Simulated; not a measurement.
**Run report: Ge2H7Cl, geometry relaxation**

System: Ge2H7Cl.
Method: RHF/def2-SVP.

The input holds or restrains some coordinates. It belongs to a series of runs on one base structure; here: pulled along the bonds that form and break, towards end A. Figures and captions count atoms from 1; the log counts them from 0 in places.

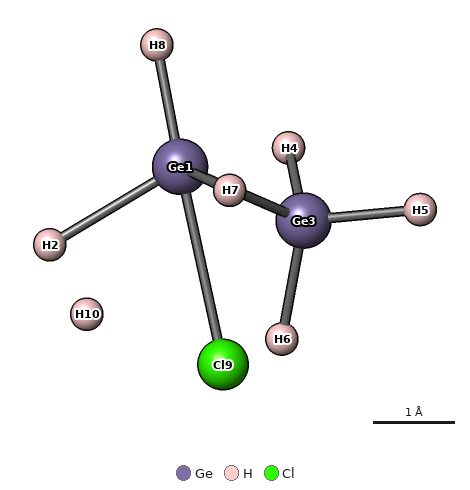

Fig. 1: The starting structure (ball-and-stick view, seen at a tilt; atoms are numbered from 1 in the order of the input). Sticks mark near contacts. Bond lengths as drawn: Cl–Ge 2.52 Å, Ge–Ge 2.40 Å and Ge–H 1.55 to 1.90 Å.

### Input
```yaml
crystal:
  periodic: [false, false, false]
  atoms:
    - { symbol: Ge, position_ang: [0.0, 0.0, 0.0] }
    - { symbol: H, position_ang: [0.0, 0.0, 1.9] }
    - { symbol: Ge, position_ang: [2.2632, 0.0, -0.7992] }
    - { symbol: H, position_ang: [2.7487, -1.4611, -0.9782] }
    - { symbol: H, position_ang: [2.3309, 0.7367, -2.1612] }
    - { symbol: H, position_ang: [3.1736, 0.7244, 0.225] }
    - { symbol: H, position_ang: [-0.73, 1.2648, -0.5162] }
    - { symbol: H, position_ang: [-0.73, -1.2648, -0.5162] }
    - { symbol: Cl, position_ang: [1.3216, 1.9931, 0.7946] }
    - { symbol: H, position_ang: [0.5417, 0.817, 1.9424] }
basis:
  gaussian: { orbitals: def2-SVP }
hamiltonian:
  xc: hf
relax:
  f_tol: 0.15
  max_steps: 25
  restrain:
    - { distance: [0, 8], at: 3.42, k: 30.0 }
    - { distance: [9, 1], at: 1.86, k: 30.0 }
    - { distance: [0, 1], at: 1.55, k: 30.0 }
    - { distance: [9, 8], at: 1.37, k: 30.0 }
```

Run on 2 threads of Intel Xeon (Granite Rapids), 32 GiB of memory available, shared host.

Launch command:
```bash
dft run input.yaml --threads 2 --pin off --max-ram 3072MiB --backend cpu --events-out ev --progress --plain --runs-dir out
```

### Log
```
The last accepted step is kept in [file] (removed where the run ends without a failure and the disk answers)
Engine: dft, x86_64-unknown-linux-gnu
Functional definition: HF
  exchange = exact_x
  correlation = 0
1239 factors; integrals over basis functions are off by at most 5.2e-4 eV
mean field evaluation 1: about -125537.1999 eV, gradient 2.0e1 eV
mean field evaluation 2: about -125537.2029 eV, gradient 2.0e1 eV
mean field evaluation 4: about -125538.8794 eV, gradient 2.4e0 eV
mean field evaluation 8: about -125538.9038 eV, gradient 1.1e-4 eV
mean field -125538.90380497 eV, -4613.4696215076 hartree, gradient 2.3e-5 eV, S^2 0.000000; 0 other end points of the search recorded, 0 dependent functions left out
the calculation of the forces begins
reference -125538.90380497 eV, -4613.4696215076 hartree; 44, 44 occupied and 73, 73 virtual orbitals, 1239 factors
relax step   1: F+E_penalty+E_count = -125538.90380497 eV  Δ(F+E_penalty+E_count) = +0.000e0 eV  max|allowed force component| = 3.682e0 eV/Å  E_restraint = 28.59640559 eV  max|allowed force component, restraints' pulls added| = 2.974e1 eV/Å  Δτ_max = 0.0000 Å  (30 SCF iters, accepted)
  distance Ge 0 - Cl 8 = 2.5200 Å
  distance H 9 - H 1 = 0.9812 Å
  distance Ge 0 - H 1 = 1.9000 Å
  distance H 9 - Cl 8 = 1.8190 Å
these checks for a lower state are left out or cut short: starts, cluster_reference, orbital_swaps, neighbouring_geometries, increment
1239 factors; integrals over basis functions are off by at most 7.4e-4 eV
mean field evaluation 16: about -125539.8410 eV, gradient 2.5e-5 eV
mean field -125539.84099588 eV, -4613.5040626381 hartree, gradient 2.2e-5 eV, S^2 0.000000; 0 other end points of the search recorded, 0 dependent functions left out
[... from here on the field's lines of each further geometry are left out, up to the last ...]
relax step   2: F+E_penalty+E_count = -125539.84099588 eV  Δ(F+E_penalty+E_count) = -9.372e-1 eV  max|allowed force component| = 3.831e0 eV/Å  E_restraint = 12.67015352 eV  max|allowed force component, restraints' pulls added| = 2.208e1 eV/Å  Δτ_max = 0.1949 Å  (29 SCF iters, accepted)
relax step   3: F+E_penalty+E_count = -125540.98480536 eV  Δ(F+E_penalty+E_count) = -1.144e0 eV  max|allowed force component| = 3.662e0 eV/Å  E_restraint = 4.20545701 eV  max|allowed force component, restraints' pulls added| = 1.212e1 eV/Å  Δτ_max = 0.1913 Å  (29 SCF iters, accepted)
relax step   4: F+E_penalty+E_count = -125542.16511986 eV  Δ(F+E_penalty+E_count) = -1.180e0 eV  max|allowed force component| = 2.773e0 eV/Å  E_restraint = 0.64516660 eV  max|allowed force component, restraints' pulls added| = 4.585e0 eV/Å  Δτ_max = 0.1947 Å  (26 SCF iters, accepted)
relax step   5: F+E_penalty+E_count = -125542.72274242 eV  Δ(F+E_penalty+E_count) = -5.576e-1 eV  max|allowed force component| = 1.830e0 eV/Å  E_restraint = 0.05731490 eV  max|allowed force component, restraints' pulls added| = 1.471e0 eV/Å  Δτ_max = 0.1952 Å  (25 SCF iters, accepted)
relax step   6: F+E_penalty+E_count = -125542.93260121 eV  Δ(F+E_penalty+E_count) = -2.099e-1 eV  max|allowed force component| = 1.849e0 eV/Å  E_restraint = 0.02818158 eV  max|allowed force component, restraints' pulls added| = 6.772e-1 eV/Å  Δτ_max = 0.1940 Å  (24 SCF iters, accepted)
relax step   7: F+E_penalty+E_count = -125543.01242472 eV  Δ(F+E_penalty+E_count) = -7.982e-2 eV  max|allowed force component| = 1.599e0 eV/Å  E_restraint = 0.03454076 eV  max|allowed force component, restraints' pulls added| = 2.373e-1 eV/Å  Δτ_max = 0.2000 Å  (22 SCF iters, accepted)
relax step   8: F+E_penalty+E_count = -125543.03398269 eV  Δ(F+E_penalty+E_count) = -2.156e-2 eV  max|allowed force component| = 1.552e0 eV/Å  E_restraint = 0.03516991 eV  max|allowed force component, restraints' pulls added| = 2.119e-1 eV/Å  Δτ_max = 0.2000 Å  (25 SCF iters, accepted)
the calculation of the forces begins
reference -125543.04224613 eV, -4613.6217064150 hartree; 44, 44 occupied and 73, 73 virtual orbitals, 1239 factors
relax step   9: F+E_penalty+E_count = -125543.04224613 eV  Δ(F+E_penalty+E_count) = -8.263e-3 eV  max|allowed force component| = 1.447e0 eV/Å  E_restraint = 0.03572766 eV  max|allowed force component, restraints' pulls added| = 1.209e-1 eV/Å  Δτ_max = 0.2000 Å  (25 SCF iters, accepted)
```

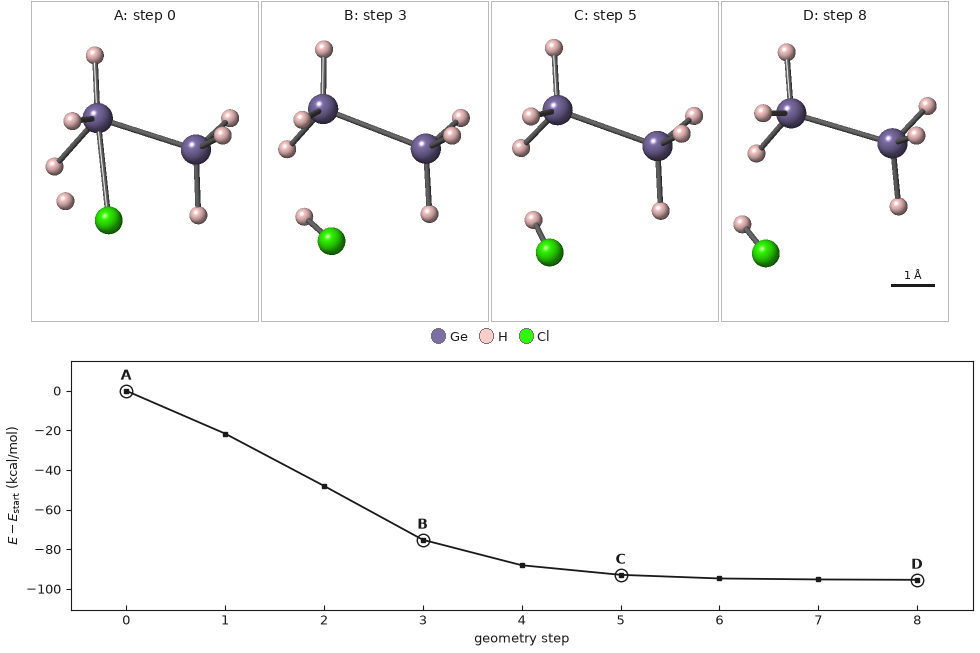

Fig. 2: Frames of the restrained relaxation (ball-and-stick view, seen at a tilt) above the curves, on which the letters mark them (the first geometry is step 0 here and step 1 in the log).

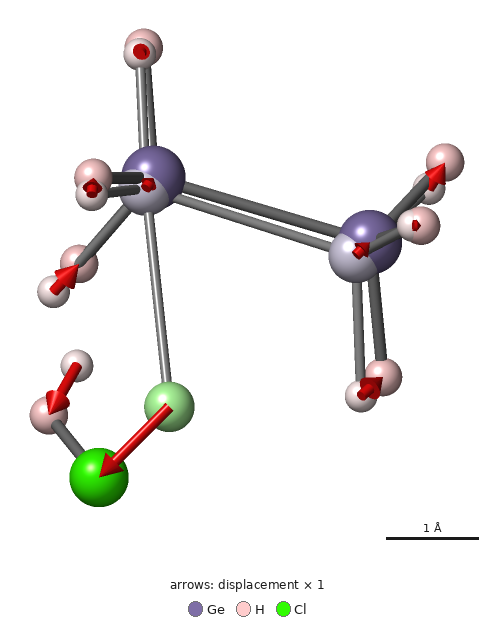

Fig. 3: Start (faint) and end (solid) with the displacements as red arrows, at true length (ball-and-stick view, seen at a tilt). The two geometries are laid on each other by the best rigid fit. Cl9 moves most after the best rigid fit: 1.09 Å. By element the largest moves are Cl 1.09 Å, H 0.77 Å, Ge 0.22 Å. Among the contacts that change: Ge1–Cl9 2.520 → 3.432 Å, Cl9–H10 1.819 → 1.324 Å, Ge1–H2 1.900 → 1.545 Å, Ge1–Ge3 2.400 → 2.459 Å. New bonds form: Cl9–H10 (1.82 → 1.32 Å). Bonds break: Ge1–Cl9 (2.52 → 3.43 Å). Among the angles that change: Ge3–Ge1–H7 109.5° → 112.4°, H2–Ge1–H8 109.5° → 107.1°. Over 8 geometry steps the energy falls by 95.4 kcal/mol. The largest force component goes from 3.7 to 1.4 eV/Å. (Atoms are counted from 1 in the order of the input.)

```
  distance Ge 0 - Cl 8 = 3.4319 Å
  distance H 9 - H 1 = 1.8681 Å
  distance Ge 0 - H 1 = 1.5453 Å
  distance H 9 - Cl 8 = 1.3236 Å
1239 factors; integrals over basis functions are off by at most 9.2e-4 eV
mean field -125543.04224613 eV, -4613.6217064150 hartree, gradient 1.2e-5 eV, S^2 0.000000; 1 other end points of the search recorded, 0 dependent functions left out
the calculation of the forces begins
reference -125543.04224613 eV, -4613.6217064150 hartree; 44, 44 occupied and 73, 73 virtual orbitals, 1239 factors
Total energy: -125543.04224613 eV, -4613.6217064150 hartree
Atom 0 at     0.018261    -0.140757    -0.038963 Å, force    -0.121702    -0.309651    -0.102545 eV/Å
Atom 1 at     0.052064    -0.105870     1.505541 Å, force    -0.091898    -0.211210    -0.167712 eV/Å
Atom 2 at     2.305469    -0.187933    -0.941579 Å, force     0.024244     0.018167     0.034301 eV/Å
Atom 3 at     2.684003    -1.634107    -1.292937 Å, force    -0.001480    -0.002885    -0.012095 eV/Å
Atom 4 at     2.386271     0.665712    -2.213383 Å, force    -0.000578     0.001638    -0.006091 eV/Å
Atom 5 at     3.306396     0.345157     0.088937 Å, force     0.001290    -0.007242    -0.012209 eV/Å
Atom 6 at    -0.781918     1.065725    -0.538126 Å, force     0.009071    -0.002973     0.021469 eV/Å
Atom 7 at    -0.729791    -1.420625    -0.445671 Å, force    -0.011106    -0.005293    -0.002792 eV/Å
Atom 8 at     1.150586     2.636861     1.628478 Å, force    -0.622510    -0.927824     0.768712 eV/Å
Atom 9 at     0.528358     1.585939     2.138703 Å, force     0.814670     1.447273    -0.521037 eV/Å
Dipole moment:    -0.095636    -0.172996     0.072574 e Å
```

### Trajectory as extended XYZ (Å, eV, eV/Å), 9 frames, from step=1 to step=9
```
10
Properties=species:S:1:pos:R:3:forces:R:3 step=1 energy=-125538.90380
Ge    0.0000    0.0000    0.0000   -0.3122   0.1129  -1.5424
H     0.0000    0.0000    1.9000    0.3041   0.5101  -0.2814
Ge    2.2632    0.0000   -0.7992    1.8142  -0.8953  -0.0540
H     2.7487   -1.4611   -0.9782    0.0282  -0.0394  -0.3053
H     2.3309    0.7367   -2.1612   -0.2840  -0.1306   0.2714
H     3.1736    0.7244    0.2250    0.3448  -1.1192  -0.7759
H    -0.7300    1.2648   -0.5162   -0.5312  -0.9172   0.3330
H    -0.7300   -1.2648   -0.5162   -0.5922  -0.2786   1.0507
Cl    1.3216    1.9931    0.7946   -0.1687   3.6822   2.7711
H     0.5417    0.8170    1.9424   -0.6030  -0.9249  -1.4672
10
Properties=species:S:1:pos:R:3:forces:R:3 step=2 energy=-125539.84100
Ge   -0.0769   -0.1078    0.0077    0.9057   1.8940   0.4909
H    -0.0733   -0.1101    1.8174   -0.0786  -0.0008  -1.7939
Ge    2.2717   -0.0070   -0.7970    0.5441  -0.7343   0.0737
H     2.7495   -1.4626   -0.9814    0.1029  -0.0447  -0.2561
H     2.3282    0.7353   -2.1583   -0.2046  -0.1362   0.2854
H     3.1779    0.7142    0.2187    0.2648  -0.8613  -0.5910
H    -0.7329    1.2489   -0.5106   -0.1122  -1.2975   0.5959
H    -0.7449   -1.2826   -0.5118   -1.3139  -1.6923  -0.1893
Cl    1.3756    2.1095    0.9209   -1.4363   0.7236   3.8309
H     0.6447    0.9724    1.8854    1.3282   2.1495  -2.4466
10
Properties=species:S:1:pos:R:3:forces:R:3 step=3 energy=-125540.98481
Ge   -0.1334   -0.1908    0.0285    1.9500   3.6623   1.1829
H    -0.1323   -0.1965    1.7290   -0.2776  -0.2624  -1.8929
Ge    2.2694   -0.0139   -0.7955   -0.1399  -0.7160   0.0661
H     2.7510   -1.4630   -0.9837    0.1848  -0.0641  -0.2331
H     2.3266    0.7338   -2.1551   -0.1571  -0.1447   0.2902
H     3.1795    0.7067    0.2133    0.1863  -0.6926  -0.4709
H    -0.7307    1.2320   -0.5019    0.0101  -1.6148   0.6585
H    -0.7635   -1.3100   -0.5231   -1.8133  -2.6846  -0.9978
Cl    1.4077    2.1817    1.0339   -1.8436  -0.5556   3.5129
H     0.7454    1.1301    1.8456    1.9003   3.0726  -2.1160
10
Properties=species:S:1:pos:R:3:forces:R:3 step=4 energy=-125542.16512
Ge   -0.1681   -0.2363    0.0326    1.7655   2.7728   0.0988
H    -0.1654   -0.2411    1.6201   -0.2560  -0.2434  -0.8165
Ge    2.2543   -0.0336   -0.7950   -0.3137  -0.4306   0.0998
H     2.7590   -1.4672   -0.9906    0.1827  -0.1403  -0.2060
H     2.3218    0.7278   -2.1463   -0.1654  -0.1705   0.2574
H     3.1818    0.6882    0.2003    0.0021  -0.5236  -0.3249
H    -0.7309    1.1818   -0.4829   -0.0916  -1.3055   0.5017
H    -0.8122   -1.3830   -0.5583   -1.1068  -1.5477  -0.6030
Cl    1.4476    2.2990    1.1842   -1.2298  -0.4518   1.9506
H     0.8319    1.2746    1.8270    1.2129   2.0406  -0.9579
10
Properties=species:S:1:pos:R:3:forces:R:3 step=5 energy=-125542.72274
Ge   -0.1370   -0.2210   -0.0138    0.8803   0.5214  -0.0288
H    -0.1522   -0.2170    1.5489   -0.1586  -0.2709  -0.3783
Ge    2.2446   -0.0655   -0.7982   -0.1225  -0.2351  -0.0995
H     2.7738   -1.4862   -1.0083    0.0919  -0.1481  -0.1533
H     2.3042    0.7093   -2.1322   -0.1107  -0.1299   0.0908
H     3.1789    0.6500    0.1795   -0.0282  -0.2625  -0.0424
H    -0.7495    1.1115   -0.4612   -0.3291  -0.1954  -0.0062
H    -0.8516   -1.4296   -0.5781   -0.2417  -0.2444  -0.0291
Cl    1.4521    2.4267    1.3317   -0.9645  -0.8652   1.1863
H     0.8564    1.3318    1.8227    0.9832   1.8300  -0.5394
10
Properties=species:S:1:pos:R:3:forces:R:3 step=6 energy=-125542.93260
Ge   -0.0808   -0.1925   -0.0379    0.0317   0.2373  -0.1628
H    -0.1182   -0.2070    1.5091   -0.0559  -0.1876  -0.1029
Ge    2.2581   -0.1146   -0.8301    0.0082  -0.0063  -0.0506
H     2.7926   -1.5328   -1.0496    0.0084  -0.0884  -0.0971
H     2.2895    0.6699   -2.1505    0.0004  -0.0818  -0.0170
H     3.1755    0.5957    0.1665   -0.0073  -0.1157   0.0014
H    -0.7889    1.1062   -0.4793   -0.0110  -0.2638   0.0172
H    -0.8339   -1.4129   -0.5573   -0.0791  -0.1252  -0.0332
Cl    1.3668    2.5357    1.4675   -0.6870  -1.2178   0.7917
H     0.8589    1.3624    1.8525    0.7914   1.8494  -0.3467
10
Properties=species:S:1:pos:R:3:forces:R:3 step=7 energy=-125543.01242
Ge   -0.0358   -0.1382   -0.0461   -0.1247  -0.3805  -0.1464
H    -0.0606   -0.1451    1.5020   -0.0218  -0.1686  -0.1523
Ge    2.2844   -0.1769   -0.8887   -0.0936   0.2005  -0.0251
H     2.7948   -1.5943   -1.1868   -0.1129  -0.0121   0.0527
H     2.3304    0.6380   -2.1895    0.0483  -0.0116   0.0091
H     3.1852    0.4781    0.1574    0.1343  -0.0381  -0.0174
H    -0.8350    1.0877   -0.5073    0.1000  -0.0594  -0.0324
H    -0.7589   -1.4069   -0.5158   -0.0998  -0.0392   0.0090
Cl    1.2458    2.6112    1.5611   -0.4834  -1.0902   0.7110
H     0.7694    1.4565    2.0046    0.6536   1.5993  -0.4081
10
Properties=species:S:1:pos:R:3:forces:R:3 step=8 energy=-125543.03398
Ge   -0.0170   -0.1571   -0.0660   -0.0336  -0.1178   0.0244
H     0.0100   -0.0716    1.4790   -0.1453  -0.3219  -0.2087
Ge    2.2969   -0.1659   -0.9169   -0.0471  -0.0911  -0.0415
H     2.7035   -1.6135   -1.2335    0.0281   0.0051  -0.0165
H     2.3752    0.6572   -2.2100    0.0111   0.0057   0.0153
H     3.2815    0.4044    0.1101   -0.0419  -0.0087  -0.0063
H    -0.7970    1.0529   -0.5838   -0.0294  -0.0007  -0.0196
H    -0.7745   -1.4336   -0.4649    0.0515  -0.0132   0.0103
Cl    1.1316    2.6218    1.5909   -0.3787  -1.0098   0.9082
H     0.7094    1.5155    2.1861    0.5852   1.5524  -0.6657
10
Properties=species:S:1:pos:R:3:forces:R:3 step=9 energy=-125543.04225
Ge    0.0183   -0.1408   -0.0390   -0.1217  -0.3097  -0.1025
H     0.0521   -0.1059    1.5055   -0.0919  -0.2112  -0.1677
Ge    2.3055   -0.1879   -0.9416    0.0242   0.0182   0.0343
H     2.6840   -1.6341   -1.2929   -0.0015  -0.0029  -0.0121
H     2.3863    0.6657   -2.2134   -0.0006   0.0016  -0.0061
H     3.3064    0.3452    0.0889    0.0013  -0.0072  -0.0122
H    -0.7819    1.0657   -0.5381    0.0091  -0.0030   0.0215
H    -0.7298   -1.4206   -0.4457   -0.0111  -0.0053  -0.0028
Cl    1.1506    2.6369    1.6285   -0.6225  -0.9278   0.7687
H     0.5284    1.5859    2.1387    0.8147   1.4473  -0.5210
```

### Key numbers

- outcome: converged under the restraints of the input
- total energy: −125543.0422 eV
- mean-field energy: −125543.0422 eV
- largest force (length of the vector) at the end, held atoms and coordinates included: 1.741 eV/Å
- wall time: 14 s (CPU time 25 s)
- peak memory: 0.33 GiB
